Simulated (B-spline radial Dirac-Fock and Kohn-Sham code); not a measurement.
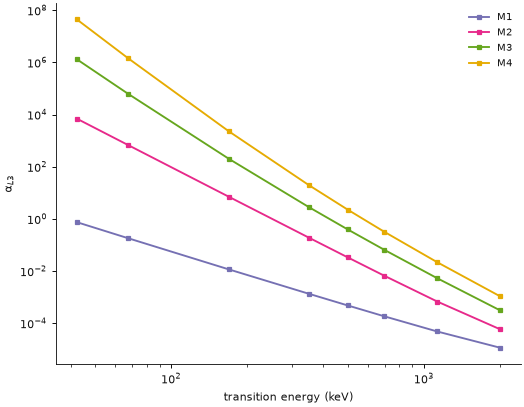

L3-subshell internal conversion coefficients against transition energy, at the marked points and joined by straight lines (also across edges). The figure is for moscovium (Z = 115). Method: a Dirac–Hartree–Slater potential of the neutral atom, no hole, surface-current nucleus (computed with a B-spline radial code).

### How do the multipoles rank at 2000 keV?

M4 (0.00109), M3 (3.15 × 10⁻⁴), M2 (5.93 × 10⁻⁵), M1 (1.16 × 10⁻⁵).
